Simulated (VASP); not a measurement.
## Run report: La2O3, potential calculation (part 1 of 2)

The run: potential calculation of La2O3 (P-3m1, 5 atoms in the cell). Method and program: Kohn-Sham DFT of a periodic cell, PBE, VASP PAW PBE potentials, recommended, no spin polarisation (VASP 6.6.1).

The structure was built on a prototype by a generator; it need not be a known phase.

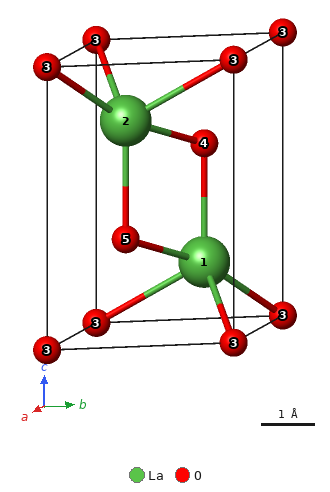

Figure 1. The structure as given in the input (ball-and-stick view of the cell of the calculation, seen slightly off an axis; atoms are numbered from 1 in the order of the input). Near neighbours in the crystal (not all of them lie inside the picture): La has 7 O at 2.21 to 2.46 Å; O has 6 La at 2.46 Å; O has 4 La at 2.21 to 2.27 Å.

INCAR
```
SYSTEM = La2O3
ALGO = Normal
EDIFF = 1E-7
ENCUT = 230
GGA = PE
ISIF = 2
ISMEAR = 0
KPAR = 2
LASPH = .TRUE.
LCHARG = .TRUE.
LREAL = .FALSE.
LVHAR = .TRUE.
LWAVE = .FALSE.
NELM = 100
PREC = Accurate
SIGMA = 0.02
```

KPOINTS
```
k-points
0
G
  8 8 6
  0 0 0
```

POSCAR
```
La2O3                                   
1.0
    3.6644231407     -0.0000000000      0.0000000000
   -1.8322115703      3.1734835278      0.0000000000
   -0.0000000000     -0.0000000000      5.4236305412
  La              O             
     2     3
Direct
     0.3333333300000021    0.6666666699999979    0.2301156109376860
     0.6666666699999979    0.3333333300000021    0.7698843890623143
     0.0000000000000000    0.0000000000000000    1.0000000000000000
     0.3333333300000021    0.6666666699999979    0.6491786371402587
     0.6666666699999979    0.3333333300000021    0.3508213628597416
```

Launch command:
```bash
cat potpaw_PBE.64/La/POTCAR potpaw_PBE.64/O/POTCAR > POTCAR
mpirun -np 2 vasp_std > vasp.out
```

OSZICAR
```
N       E                     dE             d eps       ncg     rms          rms(c)
DAV:   1     0.352458474505E+03    0.35246E+03   -0.95617E+03  2464   0.120E+03
DAV:   2     0.561884184016E+02   -0.29627E+03   -0.29297E+03  3496   0.368E+02
DAV:   3    -0.311994672622E+02   -0.87388E+02   -0.86036E+02  4376   0.149E+02
DAV:   4    -0.419789150524E+02   -0.10779E+02   -0.10773E+02  4136   0.612E+01
DAV:   5    -0.425085449598E+02   -0.52963E+00   -0.52951E+00  4216   0.171E+01    0.151E+01
DAV:   6    -0.403137414711E+02    0.21948E+01   -0.97411E+00  3808   0.214E+01    0.916E+00
DAV:   7    -0.401425789310E+02    0.17116E+00   -0.82992E-01  4328   0.859E+00    0.445E+00
DAV:   8    -0.400932702629E+02    0.49309E-01   -0.12484E-01  4288   0.334E+00    0.328E-01
DAV:   9    -0.400937592482E+02   -0.48899E-03   -0.17763E-02  4432   0.111E+00    0.133E-01
DAV:  10    -0.400949688455E+02   -0.12096E-02   -0.35393E-03  3512   0.442E-01    0.635E-02
DAV:  11    -0.400950573285E+02   -0.88483E-04   -0.64824E-04  4104   0.232E-01    0.402E-02
DAV:  12    -0.400951625675E+02   -0.10524E-03   -0.32661E-04  3744   0.132E-01    0.160E-02
DAV:  13    -0.400951660628E+02   -0.34953E-05   -0.86357E-05  4136   0.839E-02    0.677E-03
DAV:  14    -0.400951664886E+02   -0.42580E-06   -0.10607E-05  3600   0.276E-02    0.335E-03
DAV:  15    -0.400951667506E+02   -0.26201E-06   -0.37144E-06  4104   0.150E-02    0.164E-03
DAV:  16    -0.400951666514E+02    0.99159E-07   -0.67589E-07  3224   0.741E-03
   1 F= -.40095167E+02 E0= -.40095167E+02  d E =-.524026E-17
```

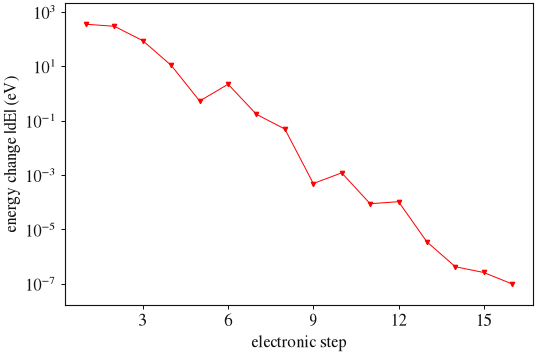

Figure 2. Convergence of the self-consistent field: energy change |dE| against the electronic step. It takes 16 electronic steps. The density is held fixed in the first few steps, and dE rises again when its update begins.

Parts of OUTCAR
```
SYSTEM = La2O3
   EDIFF = 1E-7
   ENCUT = 230
   GGA = PE
   ISIF = 2
   ISMEAR = 0
   LASPH = .TRUE.
   LREAL = .FALSE.
   NELM = 100
   PREC = Accurate

 ion  position               nearest neighbor table
   1  0.333  0.667  0.230-   5 2.21   5 2.21   5 2.21   4 2.27   3 2.46   3 2.46   3 2.46   2 3.27
                             2 3.27   2 3.27   2 3.61   2 3.61   2 3.61
   2  0.667  0.333  0.770-   4 2.21   4 2.21   4 2.21   5 2.27   3 2.46   3 2.46   3 2.46   1 3.27
                             1 3.27   1 3.27   1 3.61   1 3.61   1 3.61
   3  0.000  0.000  0.000-   1 2.46   2 2.46   1 2.46   2 2.46   2 2.46   1 2.46
   4  0.333  0.667  0.649-   2 2.21   2 2.21   2 2.21   1 2.27
   5  0.667  0.333  0.351-   1 2.21   1 2.21   1 2.21   2 2.27

  LATTYP: Found a hexagonal cell.
 ALAT       =     3.6644231407
 C/A-ratio  =     1.4800775819

  Lattice vectors:

 A1 = (   3.6644231407,   0.0000000000,   0.0000000000)
 A2 = (  -1.8322115703,   3.1734835278,   0.0000000000)
 A3 = (   0.0000000000,   0.0000000000,   5.4236305412)

Analysis of symmetry for initial positions (statically):
=====================================================================
 Subroutine PRICEL returns:
 Original cell was already a primitive cell.

 Routine SETGRP: Setting up the symmetry group for a
 hexagonal supercell.

 Subroutine GETGRP returns: Found 12 space group operations
 (whereof 12 operations were pure point group operations)
 out of a pool of 24 trial point group operations.

The static configuration has the point symmetry D_3d.

Analysis of symmetry for dynamics (positions and initial velocities):
=====================================================================
 Subroutine PRICEL returns:
 Original cell was already a primitive cell.

 Routine SETGRP: Setting up the symmetry group for a
 hexagonal supercell.

 Subroutine GETGRP returns: Found 12 space group operations
 (whereof 12 operations were pure point group operations)
 out of a pool of 24 trial point group operations.

The dynamic configuration has the point symmetry D_3d.

 Subroutine INISYM returns: Found 12 space group operations
 (whereof 12 operations are pure point group operations),
 and found     1 'primitive' translations

----------------------------------------------------------------------------------------

                                     Primitive cell

  volume of cell :      63.0713

  direct lattice vectors                    reciprocal lattice vectors
     3.664423141  0.000000000  0.000000000     0.272894249  0.157555568  0.000000000
    -1.832211570  3.173483528  0.000000000     0.000000000  0.315111136  0.000000000
     0.000000000  0.000000000  5.423630541     0.000000000  0.000000000  0.184378341

  length of vectors
     3.664423141  3.664423139  5.423630541     0.315111136  0.315111136  0.184378341

  position of ions in fractional coordinates (direct lattice)
     0.333333330  0.666666670  0.230115611
     0.666666670  0.333333330  0.769884389
     0.000000000  0.000000000  0.000000000
     0.333333330  0.666666670  0.649178637
     0.666666670  0.333333330  0.350821363

  ion indices of the primitive-cell ions
   primitive index   ion index
                 1           1
                 2           2
                 3           3
                 4           4
                 5           5

----------------------------------------------------------------------------------------

 KPOINTS: k-points

Automatic generation of k-mesh.
 Grid dimensions read from file:
 generate k-points for:    8    8    6

 Generating k-lattice:

  Cartesian coordinates                     Fractional coordinates (reciprocal lattice)
     0.034111781  0.019694446  0.000000000     0.125000000  0.000000000  0.000000000
     0.000000000  0.039388892  0.000000000     0.000000000  0.125000000  0.000000000
     0.000000000  0.000000000  0.030729723     0.000000000  0.000000000  0.166666667

  Length of vectors
     0.039388892  0.039388892  0.030729723

  Shift w.r.t. Gamma in fractional coordinates (k-lattice)
     0.000000000  0.000000000  0.000000000

 Subroutine IBZKPT returns following result:
 ===========================================

 Found     50 irreducible k-points:

 Following reciprocal coordinates:
            Coordinates               Weight
  0.000000  0.000000  0.000000      1.000000
  0.125000  0.000000  0.000000      6.000000
  0.250000  0.000000  0.000000      6.000000
  0.375000  0.000000  0.000000      6.000000
  0.500000  0.000000  0.000000      3.000000
  0.125000  0.125000  0.000000      6.000000
  0.250000  0.125000  0.000000     12.000000
  0.375000  0.125000  0.000000     12.000000
  0.250000  0.250000  0.000000      6.000000
  0.375000  0.250000  0.000000      6.000000
  0.000000  0.000000  0.166667      2.000000
  0.125000  0.000000  0.166667      6.000000
  0.000000  0.125000  0.166667      6.000000
  0.250000  0.000000  0.166667      6.000000
  0.000000  0.250000  0.166667      6.000000
  0.375000  0.000000  0.166667      6.000000
  0.000000  0.375000  0.166667      6.000000
  0.500000  0.000000  0.166667      6.000000
  0.125000  0.125000  0.166667     12.000000
  0.250000  0.125000  0.166667     12.000000
 -0.125000  0.375000  0.166667     12.000000
  0.375000  0.125000  0.166667     12.000000
 -0.125000  0.500000  0.166667     12.000000
  0.250000  0.250000  0.166667     12.000000
 [... further k-points ...]
   k-points           NKPTS =     50   k-points in BZ     NKDIM =     50   number of bands    NBANDS=     24
   number of dos      NEDOS =    301   number of ions     NIONS =      5
   total plane-waves  NPLWV =   9072
   dimension x,y,z NGX =    18 NGY =   18 NGZ =   28
   dimension x,y,z NGXF=    36 NGYF=   36 NGZF=   56
   ions per type =               2   3
   NGX,Y,Z   is equivalent  to a cutoff of   8.17,  8.17,  8.58 a.u.
   NGXF,Y,Z  is equivalent  to a cutoff of  16.33, 16.33, 17.17 a.u.
 SYSTEM =  La2O3
   PREC   = accura    normal or accurate (medium, high low for compatibility)
   ISTART =      0    job   : 0-new  1-cont  2-samecut
   ICHARG =      2    charge: 1-file 2-atom 10-const
   ISPIN  =      1    spin polarized calculation?
   LNONCOLLINEAR =      F non collinear calculations
   LSORBIT =      F    spin-orbit coupling
   LASPH  =      T    aspherical Exc in radial PAW
   ENCUT  =  230.0 eV  16.90 Ry    4.11 a.u.   4.53  4.53  6.71*2*pi/ulx,y,z
   NELM   =    100;   NELMIN=  2; NELMDL= -5     # of ELM steps
   EDIFF  = 0.1E-06   stopping-criterion for ELM
   LREAL  =      F    real-space projection
   EDIFFG = 0.1E-05   stopping-criterion for IOM
   NSW    =      0    number of steps for IOM
   IBRION =     -1    ionic relax: 0-MD 1-quasi-New 2-CG
   NFREE  =      0    steps in history (QN), initial steepest desc. (CG)
   ISIF   =      2    stress and relaxation
   ISYM   =      2    0-nonsym 1-usesym 2-fastsym
   POTIM  = 0.5000    time-step for ionic-motion
   TEBEG  =    0.0;   TEEND  =   0.0 temperature during run
   PSTRESS=    0.0 pullay stress
   NELECT =      40.0000    total number of electrons
   NUPDOWN=      -1.0000    fix difference up-down
   EMIN   =  10.00;   EMAX   =-10.00  energy-range for DOS
   EFERMI =   0.00;   METHOD = LEGACY
   ISMEAR =     0;   SIGMA  =   0.02  broadening in eV -4-tet -1-fermi 0-gaus
   EFERMI_NEDOS =   21; number of points for ismear=-14 and -15
   IALGO  =     38    algorithm
   IMIX   =      4    mixing-type and parameters
     AMIX     =   0.40;   BMIX     =  1.00
     AMIX_MAG =   1.60;   BMIX_MAG =  1.00
  volume/ion in A,a.u.               =      12.61        85.13
  Fermi-wavevector in a.u.,A,eV,Ry     =   1.406536  2.657968 26.916996  1.978343
  Thomas-Fermi vector in A             =   2.528886
   LORBIT       =      0    0 simple, 1 ext, 2 COOP (PROOUT), +10 PAW based schemes
   GGA     = PE    functional components
   LHFCALC =     F    Hartree Fock is set to
   AEXX    =    0.0000 exact exchange contribution
   IVDW    =     0    specifies the selected vdW correction
   LEPSILON=     F    determine dielectric tensor
   LRPA    =     F    only Hartree local field effects (RPA)
 non-spin polarized calculation
 Gauss-broadening in eV      SIGMA  =   0.02
  energy-cutoff  :      230.00
  volume of cell :       63.07
 maximum number of plane-waves:       510
   NGX =  9   NGY =  9   NGZ = 13

 number of electron      40.0000114 magnetization
```

The VASP run behind this (5 atoms in its input) took 20 s of wall time on 2 MPI ranks of Intel Xeon Platinum 8375C (Ice Lake). The host was shared with other jobs, which can slow a run.
